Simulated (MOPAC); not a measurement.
**Geometry relaxation of C₂H₈MoO₅ (part 1 of 2)**

C₂H₈MoO₅, SMILES C[O][Mo](=[O])([OH])([OH])[O]C, computed with AM1, closed shell (MOPAC 23.2.5).

The atoms were displaced at random from an optimised geometry.

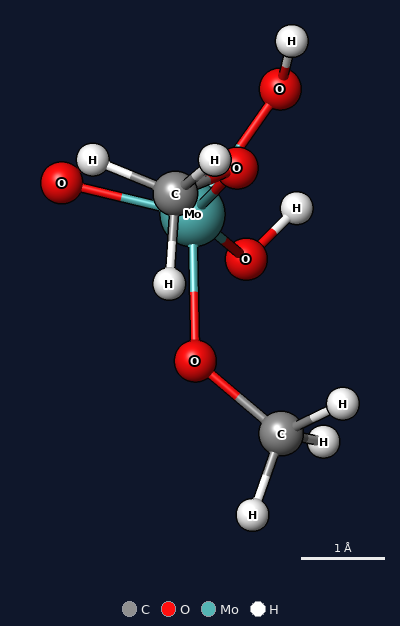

**Figure 1.** The structure as given in the input (ball-and-stick view, seen at an oblique angle). Sticks mark near contacts. Bond lengths as drawn: C–H 1.09 to 1.12 Å, C–O 1.37 to 1.41 Å, H–O 0.96 to 0.98 Å and Mo–O 1.64 to 1.93 Å.

Input file (input.mop)
```
AM1 BONDS SINGLET PRECISE DISP GNORM=0.01 CYCLES=300 EF THREADS=1 AUX(PRECISION=6)
C2H8MoO5
C[O][Mo](=[O])([OH])([OH])[O]C
C 0.133964 1 -1.883313 1 -1.228378 1
O -0.707289 1 -1.009000 1 -0.585434 1
Mo -0.589755 1 0.843482 1 -0.342185 1
O -2.017671 1 1.263613 1 0.348267 1
O -0.627080 1 1.041164 1 -2.200319 1
O 0.526186 1 2.398621 1 -0.558001 1
O 0.588898 1 0.592487 1 1.138021 1
C 0.211750 1 -0.160723 1 2.273359 1
H -0.267846 1 -2.906544 1 -1.212988 1
H 1.141917 1 -1.894978 1 -0.742471 1
H 0.270985 1 -1.565836 1 -2.291455 1
H -0.089943 1 1.777512 1 -2.567597 1
H 1.010348 1 2.601661 1 0.249626 1
H 1.022920 1 -0.181041 1 2.997324 1
H -0.018066 1 -1.209044 1 1.982892 1
H -0.674707 1 0.280437 1 2.733901 1
```

Hardware: 1 thread of Arm Neoverse N1, 16 GiB of memory available, shared host.

Run as:
```bash
mopac input.mop
```

The program's output
```
MOPAC v23.2.5
AM1 CALCULATION RESULTS

 *  AM1        - The AM1 Hamiltonian to be used
 *  SINGLET    - SPIN STATE DEFINED AS A SINGLET
 *  PRECISE    - TIGHTER CRITERIA TO BE USED
 *  EF         - USE EF ROUTINE FOR MINIMUM SEARCH
 *  THREADS=1  - MULTI-THREADING NOT USED
 *  CYCLES=    - DO A MAXIMUM OF 300 STEPS
 *  GNORM      - EXIT WHEN GRADIENT NORM DROPS BELOW 0.010
 *  AUX        - OUTPUT AUXILIARY INFORMATION
 *  DISP       - PRINT DISPERSION AND HYDROGEN BOND ENERGIES
 *  BONDS      - FINAL BOND-ORDER MATRIX TO BE PRINTED
AM1 BONDS SINGLET PRECISE DISP GNORM=0.01 CYCLES=300 EF THREADS=1 AUX(PRECISION=6)
 C2H8MoO5
 C[O][Mo](=[O])([OH])([OH])[O]C
   ATOM   CHEMICAL          X               Y               Z
  NUMBER   SYMBOL      (ANGSTROMS)     (ANGSTROMS)     (ANGSTROMS)

     1       C          0.13396400  *  -1.88331300  *  -1.22837800  *
     2       O         -0.70728900  *  -1.00900000  *  -0.58543400  *
     3      Mo         -0.58975500  *   0.84348200  *  -0.34218500  *
     4       O         -2.01767100  *   1.26361300  *   0.34826700  *
     5       O         -0.62708000  *   1.04116400  *  -2.20031900  *
     6       O          0.52618600  *   2.39862100  *  -0.55800100  *
     7       O          0.58889800  *   0.59248700  *   1.13802100  *
     8       C          0.21175000  *  -0.16072300  *   2.27335900  *
     9       H         -0.26784600  *  -2.90654400  *  -1.21298800  *
    10       H          1.14191700  *  -1.89497800  *  -0.74247100  *
    11       H          0.27098500  *  -1.56583600  *  -2.29145500  *
    12       H         -0.08994300  *   1.77751200  *  -2.56759700  *
    13       H          1.01034800  *   2.60166100  *   0.24962600  *
    14       H          1.02292000  *  -0.18104100  *   2.99732400  *
    15       H         -0.01806600  *  -1.20904400  *   1.98289200  *
    16       H         -0.67470700  *   0.28043700  *   2.73390100  *

          CARTESIAN COORDINATES

    NO.       ATOM           X           Y           Z

     1         C          0.1340     -1.8833     -1.2284
     2         O         -0.7073     -1.0090     -0.5854
     3        Mo         -0.5898      0.8435     -0.3422
     4         O         -2.0177      1.2636      0.3483
     5         O         -0.6271      1.0412     -2.2003
     6         O          0.5262      2.3986     -0.5580
     7         O          0.5889      0.5925      1.1380
     8         C          0.2118     -0.1607      2.2734
     9         H         -0.2678     -2.9065     -1.2130
    10         H          1.1419     -1.8950     -0.7425
    11         H          0.2710     -1.5658     -2.2915
    12         H         -0.0899      1.7775     -2.5676
    13         H          1.0103      2.6017      0.2496
    14         H          1.0229     -0.1810      2.9973
    15         H         -0.0181     -1.2090      1.9829
    16         H         -0.6747      0.2804      2.7339

           Empirical Formula: C2 H8 O5 Mo  =    16 atoms

      MOLECULAR POINT GROUP   :   C1

 SINGLET STATE CALCULATION

      RHF CALCULATION, NO. OF DOUBLY OCCUPIED LEVELS = 26

          Geometry optimization using EF

          DIAGONAL MATRIX USED AS START HESSIAN
```

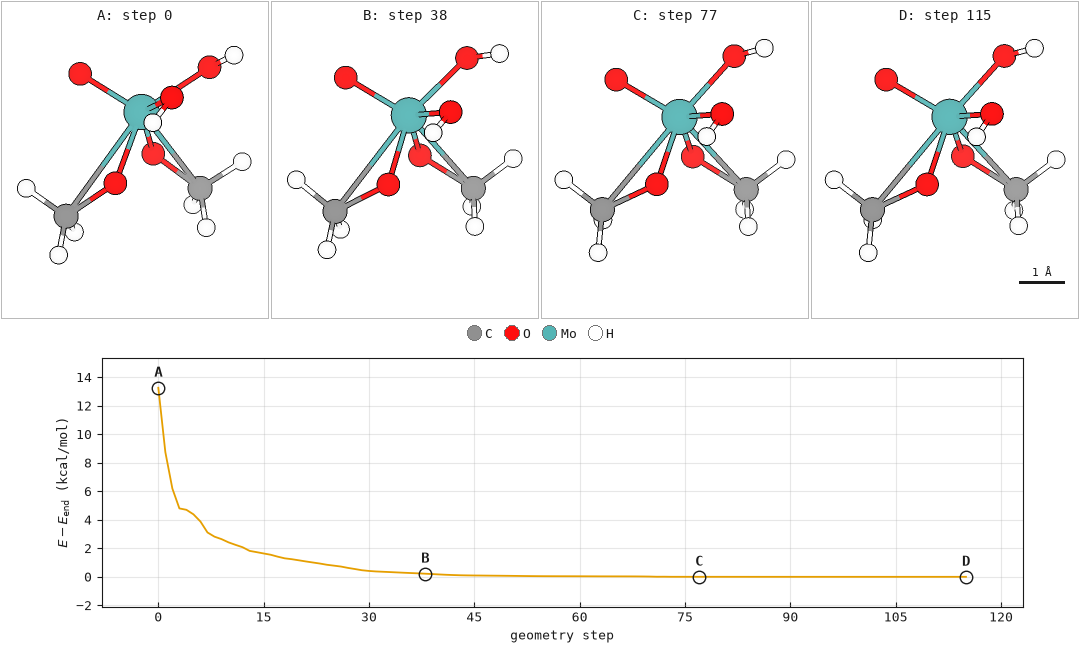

**Figure 2.** Frames of the relaxation (ball-and-stick view, seen at a tilt) above the curves, on which the letters mark them (steps are counted from 0).

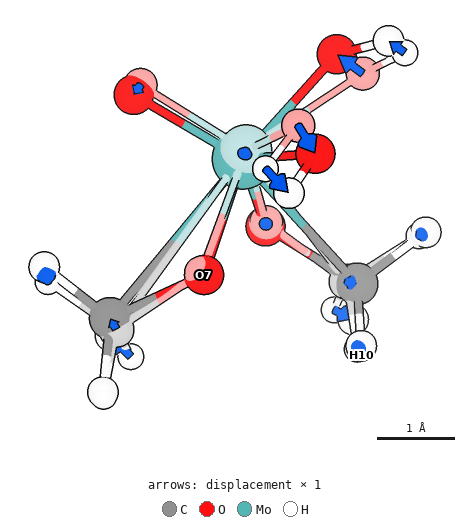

**Figure 3.** Start (faint) and end (solid) with the displacements as blue arrows, at true length (ball-and-stick view, seen at a tilt). The two geometries are laid on each other by the best rigid fit. After 115 geometry steps the energy has fallen by 13.3 kcal/mol. Largest force component: 2.2 eV/Å at the start, 0.00048 eV/Å at the end. The atom that moves furthest after the best rigid fit is O6 (0.53 Å). By element the largest moves are O 0.53 Å, H 0.49 Å, Mo 0.21 Å, C 0.18 Å. Among the contacts that change: C1–Mo3 2.957 → 2.808 Å, Mo3–C8 2.914 → 2.769 Å, C1–O2 1.373 → 1.418 Å, C8–H14 1.087 → 1.123 Å. Among the angles that change: C1–O2–Mo3 130.7° → 118.0°, Mo3–O7–C8 121.9° → 113.1°, O2–C1–Mo3 28.7° → 35.5°. (Atoms are counted from 1 in the order of the input.)

```
 CYCLE:     1 TIME:   0.023 TIME LEFT:  2.00D  GRAD.:   131.367 HEAT: -264.1078
 CYCLE:     2 TIME:   0.016 TIME LEFT:  2.00D  GRAD.:    88.811 HEAT: -268.6210
 CYCLE:     3 TIME:   0.008 TIME LEFT:  2.00D  GRAD.:    76.539 HEAT: -271.1780
 CYCLE:     4 TIME:   0.023 TIME LEFT:  2.00D  GRAD.:    64.009 HEAT: -272.5725
 CYCLE:     5 TIME:   0.008 TIME LEFT:  2.00D  GRAD.:    64.177 HEAT: -272.6704
 CYCLE:     6 TIME:   0.008 TIME LEFT:  2.00D  GRAD.:    64.661 HEAT: -272.9863
 CYCLE:     7 TIME:   0.016 TIME LEFT:  2.00D  GRAD.:    58.902 HEAT: -273.4929
 CYCLE:     8 TIME:   0.016 TIME LEFT:  2.00D  GRAD.:    34.595 HEAT: -274.2594
 CYCLE:     9 TIME:   0.016 TIME LEFT:  2.00D  GRAD.:    17.366 HEAT: -274.5548
 CYCLE:    10 TIME:   0.008 TIME LEFT:  2.00D  GRAD.:    23.800 HEAT: -274.7273
[... 96 lines of further cycles ...]
 CYCLE:   107 TIME:   0.016 TIME LEFT:  2.00D  GRAD.:     0.019 HEAT: -277.3719
 CYCLE:   108 TIME:   0.008 TIME LEFT:  2.00D  GRAD.:     0.026 HEAT: -277.3719
 CYCLE:   109 TIME:   0.008 TIME LEFT:  2.00D  GRAD.:     0.020 HEAT: -277.3719
 CYCLE:   110 TIME:   0.008 TIME LEFT:  2.00D  GRAD.:     0.135 HEAT: -277.3718
 CYCLE:   111 TIME:   0.008 TIME LEFT:  2.00D  GRAD.:     0.021 HEAT: -277.3719
 CYCLE:   112 TIME:   0.008 TIME LEFT:  2.00D  GRAD.:     0.038 HEAT: -277.3718
 CYCLE:   113 TIME:   0.016 TIME LEFT:  2.00D  GRAD.:     0.021 HEAT: -277.3719
 CYCLE:   114 TIME:   0.008 TIME LEFT:  2.00D  GRAD.:     0.265 HEAT: -277.3715
 CYCLE:   115 TIME:   0.008 TIME LEFT:  2.00D  GRAD.:     0.026 HEAT: -277.3719
 CYCLE:   116 TIME:   0.008 TIME LEFT:  2.00D  GRAD.:     0.018 HEAT: -277.3719

 HEAT OF FORMATION IS ESSENTIALLY STATIONARY

 -------------------------------------------------------------------------------
 AM1 BONDS SINGLET PRECISE DISP GNORM=0.01 CYCLES=300 EF THREADS=1 AUX(PRECISION=6)
 C2H8MoO5
 C[O][Mo](=[O])([OH])([OH])[O]C

     GEOMETRY OPTIMISED USING EIGENVECTOR FOLLOWING (EF).
     SCF FIELD WAS ACHIEVED

                              AM1 CALCULATION

          FINAL HEAT OF FORMATION =       -277.37187 KCAL/MOL =   -1160.52391 KJ/MOL

          TOTAL ENERGY            =     -49938.71026 KCAL/MOL = ELECTRONIC ENERGY + CORE-CORE REPULSION
          ENERGY OF ATOMS         =      49661.33839 KCAL/MOL
                              SUM =       -277.37187 KCAL/MOL
          DISPERSION ENERGY       =          0.00000 KCAL/MOL
                              SUM =       -277.37187 KCAL/MOL = FINAL HEAT OF FORMATION

          TOTAL ENERGY            =      -2165.54744 EV
          ELECTRONIC ENERGY       =      -8367.58133 EV
          CORE-CORE REPULSION     =       6202.03390 EV
          COSMO AREA              =        157.04 SQUARE ANGSTROMS
          COSMO VOLUME            =        155.97 CUBIC ANGSTROMS

          GRADIENT NORM           =          0.01793          =       0.00448 PER ATOM
          IONIZATION POTENTIAL    =         11.727823 EV
          HOMO LUMO ENERGIES (EV) =        -11.728 -0.735
          NO. OF FILLED LEVELS    =         26
          MOLECULAR WEIGHT        =        208.0222         POINT GROUP:  C1

          MOLECULAR DIMENSIONS (Angstroms)

            Atom       Atom       Distance
            H    14    H    12     5.94603
            H     9    H    13     5.45336
            O     4    H    10     3.84206

          SCF CALCULATIONS        =        123

          WALL-CLOCK TIME         =      1.125 SECONDS
          COMPUTATION TIME        =      0.980 SECONDS

   ATOM   CHEMICAL          X               Y               Z
  NUMBER   SYMBOL      (ANGSTROMS)     (ANGSTROMS)     (ANGSTROMS)

     1       C          0.33287583  *  -1.75967787  *  -1.28870257  *
     2       O         -0.74163882  *  -1.11968547  *  -0.62055480  *
     3      Mo         -0.62254645  *   0.70147171  *  -0.33114882  *
     4       O         -1.94471853  *   1.30883694  *   0.44731408  *
     5       O         -0.88456658  *   1.32485726  *  -2.04664525  *
     6       O          0.74113999  *   1.98250337  *  -0.66929851  *
     7       O          0.59600180  *   0.61542097  *   1.10633577  *
     8       C          0.04533532  *   0.01846393  *   2.26738161  *
     9       H          0.05946529  *  -2.84802430  *  -1.32076517  *
    10       H          1.29207225  *  -1.63658588  *  -0.71834957  *
    11       H          0.43220765  *  -1.37444770  *  -2.33842306  *
    12       H         -0.25978056  *   1.91927475  *  -2.49224327  *
    13       H          1.27189623  *   2.28558405  *   0.08091123  *
    14       H          0.90902558  *  -0.10696938  *   2.97433454  *
    15       H         -0.39417425  *  -0.99327499  *   2.05071310  *
    16       H         -0.72000466  *   0.69380519  *   2.73696858  *

                             CARTESIAN COORDINATES

   1    C        0.332875832    -1.759677873    -1.288702571
   2    O       -0.741638821    -1.119685469    -0.620554804
   3   Mo       -0.622546450     0.701471714    -0.331148819
   4    O       -1.944718534     1.308836935     0.447314080
   5    O       -0.884566576     1.324857265    -2.046645255
   6    O        0.741139988     1.982503367    -0.669298512
   7    O        0.596001797     0.615420974     1.106335765
   8    C        0.045335323     0.018463930     2.267381614
   9    H        0.059465287    -2.848024303    -1.320765174
  10    H        1.292072248    -1.636585882    -0.718349567
  11    H        0.432207648    -1.374447698    -2.338423057
  12    H       -0.259780564     1.919274754    -2.492243272
  13    H        1.271896226     2.285584049     0.080911227
  14    H        0.909025581    -0.106969379     2.974334541
  15    H       -0.394174245    -0.993274988     2.050713104
  16    H       -0.720004657     0.693805191     2.736968576

           Empirical Formula: C2 H8 O5 Mo  =    16 atoms

      MOLECULAR POINT GROUP   :   C1

                  EIGENVALUES
 -39.56302 -38.56829 -37.37650 -36.04836 -35.55849 -27.98143 -27.40726 -19.77368
 -18.83236 -18.44477 -17.69685 -17.48070 -16.94245 -16.55456 -15.91582 -15.88767
 -15.06791 -14.72721 -13.97370 -13.65652 -12.88555 -12.48629 -12.42034 -12.04688
 -11.89392 -11.72782  -0.73532   0.18431   0.85482   1.06059   1.78678   2.94445
   3.23672   3.51464   3.54905   3.85887   3.89014   4.10488   4.38305   4.64816
   5.84714   6.21359  17.57198  17.89578  18.07229

              NET ATOMIC CHARGES AND DIPOLE CONTRIBUTIONS

  ATOM NO.   TYPE          CHARGE      No. of ELECS.   s-Pop       p-Pop       d-Pop
    1          C          -0.035192        4.0352     1.23402     2.80117
    2          O          -0.498305        6.4983     1.84621     4.65209
    3         Mo           1.608575        4.3914     0.59049     0.38877     3.41217
    4          O          -0.470694        6.4707     1.89293     4.57776
    5          O          -0.531482        6.5315     1.82820     4.70328
    6          O          -0.588238        6.5882     1.84800     4.74023
    7          O          -0.505570        6.5056     1.86258     4.64299
    8          C          -0.055376        4.0554     1.23372     2.82165
    9          H           0.103055        0.8969     0.89695
   10          H           0.079823        0.9202     0.92018
   11          H           0.081595        0.9184     0.91840
   12          H           0.292464        0.7075     0.70754
   13          H           0.259160        0.7408     0.74084
   14          H           0.098047        0.9020     0.90195
   15          H           0.074165        0.9258     0.92584
   16          H           0.087973        0.9120     0.91203
 DIPOLE           X         Y         Z       TOTAL
 POINT-CHG.     1.906    -2.191     0.001     2.904
 HYBRID         0.670    -0.056     0.178     0.695
 SUM            2.576    -2.247     0.179     3.423

          ATOMIC ORBITAL ELECTRON POPULATIONS

     Atom    s        px        py        pz      x^2-y^2     xz        z^2       yz        xy
    1  C   1.23402   0.86744   0.98509   0.94863
    2  O   1.84621   1.46124   1.50884   1.68201
    3 Mo   0.59049   0.11356   0.13834   0.13687   0.68230   0.69288   0.71556   0.61907   0.70236
    4  O   1.89293   1.45686   1.61876   1.50214
    5  O   1.82820   1.57730   1.64119   1.48480
    6  O   1.84800   1.59603   1.69937   1.44484
    7  O   1.86258   1.55116   1.74479   1.34705
    8  C   1.23372   0.99640   0.96327   0.86198
    9  H   0.89695
   10  H   0.92018
   11  H   0.91840
   12  H   0.70754
   13  H   0.74084
   14  H   0.90195
   15  H   0.92584
   16  H   0.91203

          BONDING CONTRIBUTION OF EACH M.O.

  1.0071  0.9380  0.8448  0.6446  0.7440  1.4292  1.3800  1.7353  1.8037  1.5521
  1.7081  1.3492  1.5094  1.4220  1.4493  1.2909  1.3273  1.3753  1.4181  1.0605
  0.9703  0.3712  1.1923  1.1723  1.3002  1.0482 -1.7238 -1.9640 -1.9759 -1.9169
 -1.8719 -1.8707 -2.0119 -2.0022 -1.9441 -1.9532 -1.9850 -2.0172 -1.8654 -1.8446
 -1.7757 -1.8700 -0.4604 -0.5140 -0.4763

            (VALENCIES)   BOND ORDERS

     1  C     (3.866)     9  H 0.961    11  H 0.954    10  H 0.953     2  O 0.943     3 Mo 0.037     6  O 0.011

     2  O     (2.109)     3 Mo 0.981     1  C 0.943     4  O 0.061     6  O 0.032     5  O 0.030     7  O 0.020
                         10  H 0.016    11  H 0.016

     3 Mo     (6.025)     4  O 2.020     5  O 1.048     2  O 0.981     7  O 0.914     6  O 0.897     8  C 0.043
                          1  C 0.037    14  H 0.015    12  H 0.013    13  H 0.012     9  H 0.011

     4  O     (2.269)     3 Mo 2.020     6  O 0.067     5  O 0.063     2  O 0.061     7  O 0.038

     5  O     (2.093)     3 Mo 1.048    12  H 0.876     4  O 0.063     7  O 0.039     2  O 0.030     6  O 0.016
                         13  H 0.014

     6  O     (1.955)     3 Mo 0.897    13  H 0.896     4  O 0.067     2  O 0.032     5  O 0.016     7  O 0.014
                          8  C 0.011     1  C 0.011

     7  O     (2.045)     8  C 0.957     3 Mo 0.914     5  O 0.039     4  O 0.038     2  O 0.020    15  H 0.019
                         16  H 0.016     6  O 0.014    12  H 0.014

     8  C     (3.881)    14  H 0.958     7  O 0.957    16  H 0.952    15  H 0.950     3 Mo 0.043     6  O 0.011

     9  H     (0.989)     1  C 0.961     3 Mo 0.011

    10  H     (0.994)     1  C 0.953     2  O 0.016

    11  H     (0.993)     1  C 0.954     2  O 0.016

    12  H     (0.914)     5  O 0.876     7  O 0.014     3 Mo 0.013

    13  H     (0.933)     6  O 0.896     5  O 0.014     3 Mo 0.012

    14  H     (0.990)     8  C 0.958     3 Mo 0.015

    15  H     (0.994)     8  C 0.950     7  O 0.019

    16  H     (0.992)     8  C 0.952     7  O 0.016

 *                    *
 * JOB ENDED NORMALLY *
 *                    *

 TOTAL JOB TIME:             1.12 SECONDS

 == MOPAC DONE ==
```

Trajectory as extended XYZ (Å, eV, eV/Å), 14 of the 116 frames kept, from step=0 to step=115
```
16
Properties=species:S:1:pos:R:3:forces:R:3 step=0 energy=-11.45280
C     0.1340   -1.8833   -1.2284    1.8647   0.0742  -0.9485
O    -0.7073   -1.0090   -0.5854   -1.4560   2.1790   1.2014
Mo   -0.5898    0.8435   -0.3422    1.2992  -2.0441   0.4621
O    -2.0177    1.2636    0.3483   -0.5024   0.4150  -0.1146
O    -0.6271    1.0412   -2.2003    0.4374   0.9658   0.7112
O     0.5262    2.3986   -0.5580   -0.8949  -1.4636   0.1999
O     0.5889    0.5925    1.1380    0.3810   0.4901  -1.0656
C     0.2117   -0.1607    2.2734   -0.8363  -0.1264  -1.2904
H    -0.2678   -2.9065   -1.2130   -0.6364  -0.5340   0.2335
H     1.1419   -1.8950   -0.7425    0.2710  -0.0543   0.2240
H     0.2710   -1.5658   -2.2915   -0.0172   0.0387  -0.4251
H    -0.0899    1.7775   -2.5676   -0.2262  -0.4836  -0.0800
H     1.0103    2.6017    0.2496    0.1693   0.2512   0.0760
H     1.0229   -0.1810    2.9973    1.1117   0.2913   0.4536
H    -0.0181   -1.2090    1.9829   -0.0427  -0.5005  -0.2295
H    -0.6747    0.2804    2.7339   -0.9222   0.5013   0.5918
```
